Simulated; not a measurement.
SiH5Cl: several calculations on one system

**1. Relaxation**

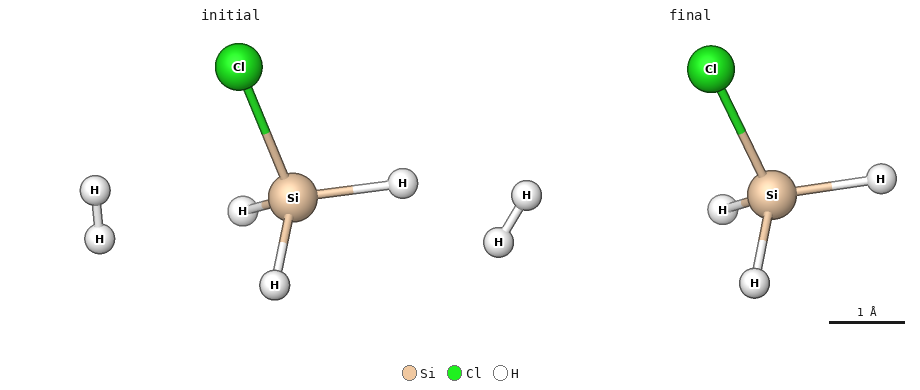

The structure of SiH₅Cl before (left) and after (right) a relaxation, at one scale.

The picture is a ball-and-stick view, seen at a tilt.

The run was meant to prepare an end point of a later path (reaction) calculation, from a guessed geometry; whether the relaxed structure still is that end point isn't judged here.

These are results of RKS revPBE-D4/def2-SVP, not measurements.

The input:
```yaml
crystal:
  periodic: [false, false, false]
  atoms:
    - { symbol: Si, position_ang: [0.236521, 0.0, 0.036851] }
    - { symbol: Cl, position_ang: [0.396668, 0.0, 2.148117] }
    - { symbol: H, position_ang: [1.639461, 0.0, -0.507047] }
    - { symbol: H, position_ang: [-0.482961, 1.239331, -0.411749] }
    - { symbol: H, position_ang: [-0.482961, -1.239331, -0.411749] }
    - { symbol: H, position_ang: [-2.329, 0.0, 0.774993] }
    - { symbol: H, position_ang: [-2.084427, 0.0, 1.453284] }
basis:
  gaussian: { orbitals: def2-SVP }
hamiltonian:
  xc: revpbe
  dispersion: d4
relax:
  f_tol: 0.03
  max_steps: 50
```

Run as
```bash
dft run input.yaml --threads 1 --pin off --max-ram 2048MiB --backend cpu --events-out ev --progress --plain --runs-dir out
```

Question: Describe what moved and what it gained.

Answer: Over 8 accepted moves (9 points after the start) the energy falls by 3.72 kcal/mol. The largest force component goes from 1.6 to 0.029 eV/Å. The line search rejected the trial step at point 3 of the run, counted from 0. The forces were under the threshold at step 5 (counted from 0), but the run went on from there. The largest move after the best rigid fit is that of H6, 0.84 Å. Largest moves by element: H 0.84 Å, Si 0.26 Å, Cl 0.17 Å. Among the contacts that change: H6–H7 0.721 → 0.765 Å, Si1–Cl2 2.117 → 2.090 Å, Si1–H3 1.505 → 1.500 Å. Cost: 14 s on 1 thread of Arm Neoverse V1, on a shared host, peak memory 0.086 GiB.

Limits of the set-up: the start holds two separate molecules, 2.5 Å apart at their closest, whose relative position is a soft coordinate.

**2. Relaxation**

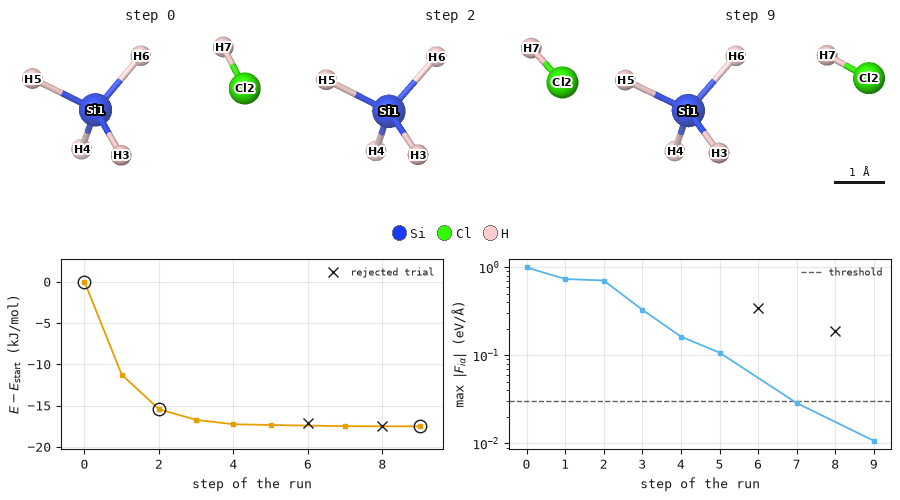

Frames of a relaxation of SiH$_{5}$Cl, marked on the history of the run. The picture is a ball-and-stick view, seen from a free direction.

The run was meant to prepare an end point of a later path (reaction) calculation, from a guessed geometry; whether the relaxed structure still is that end point isn't judged here.

Computed with RKS revPBE-D4/def2-SVP.

Input file:
```yaml
crystal:
  periodic: [false, false, false]
  atoms:
    - { symbol: Si, position_ang: [-0.394901, 0.0, -0.414632] }
    - { symbol: Cl, position_ang: [0.082265, 0.0, 2.896772] }
    - { symbol: H, position_ang: [0.974938, 0.0, 0.180237] }
    - { symbol: H, position_ang: [-0.557016, 1.227282, -1.270322] }
    - { symbol: H, position_ang: [-0.557016, -1.227282, -1.270322] }
    - { symbol: H, position_ang: [-1.498811, 0.0, 0.564912] }
    - { symbol: H, position_ang: [-1.156159, 0.0, 2.396055] }
basis:
  gaussian: { orbitals: def2-SVP }
hamiltonian:
  xc: revpbe
  dispersion: d4
relax:
  f_tol: 0.03
  max_steps: 50
```

Command:
```bash
dft run input.yaml --threads 1 --pin off --max-ram 2048MiB --backend cpu --events-out ev --progress --plain --runs-dir out
```

Describe the path.

Answer. The atom that moves furthest after the best rigid fit is Cl2 (0.54 Å). Largest moves by element: Cl 0.54 Å, H 0.26 Å, Si 0.16 Å. Some distances before and after: Cl2–H7 1.336 → 1.298 Å, Si1–H6 1.476 → 1.508 Å, Si1–H3 1.493 → 1.500 Å. Among the angles between lasting bonds that change: H3–Si1–H6 114.9° → 109.1°. After 7 accepted moves (9 points after the start) the energy has fallen by 17.5 kJ/mol. Largest force component: 1 eV/Å at the start, 0.011 eV/Å at the end. The line search rejected the trial steps at points 6, 8 of the run, counted from 0. The forces were under the threshold at step 7 (counted from 0), but the run went on from there. The run took 12 s on 1 thread of Arm Neoverse V1, on a shared host, peak memory 0.086 GiB. From step 0 to 2: Cl2 moves most (0.39 Å), energy −15.4 kJ/mol. From step 2 to 9: H7 moves most (0.18 Å), energy −2.08 kJ/mol.

**3. Path**

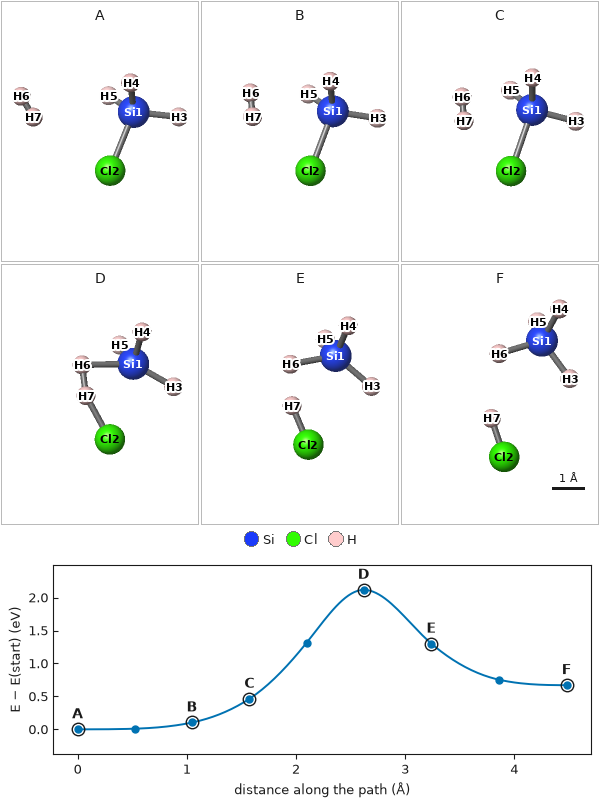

A nudged-elastic-band calculation for SiH₅Cl, made up at the start of SiH3Cl and H2. Images are numbered from 0 (start) to 8 (end). Frames A to F are images 0, 2, 3, 5, 6, 8. Style: ball-and-stick. Shown at a tilt.

Computed with an electronic-structure code, RKS revPBE-D4/def2-SVP. Run with 7 movable images; climbing image; force threshold 0.05 eV/Å; iteration limit 60; starting path through a guess of the saddle point.

What happens along the path, and what is the barrier?

Breaking: H6–H7 (0.77 → 1.00 at the top → 2.12 Å), Si1–Cl2 (2.09 → 2.60 at the top → 4.02 Å). Forming: Cl2–H7 (3.02 → 1.59 at the top → 1.30 Å), Si1–H6 (3.76 → 1.71 at the top → 1.51 Å). The highest point, image 5, lies 2.12 eV above the start and 1.45 eV above the end; the end is at +0.67 eV relative to the start. The band converged in 13 iterations. The largest component of the band force went from 4.9 to 0.045 eV/Å. The climbing image converged on the top of the path. Its vibrational analysis gives 2 imaginary modes over 30i cm⁻¹, so it isn't confirmed as a transition state.

Limits of the set-up: the start holds two separate molecules, 3.0 Å apart at their closest, whose relative position is a soft coordinate.
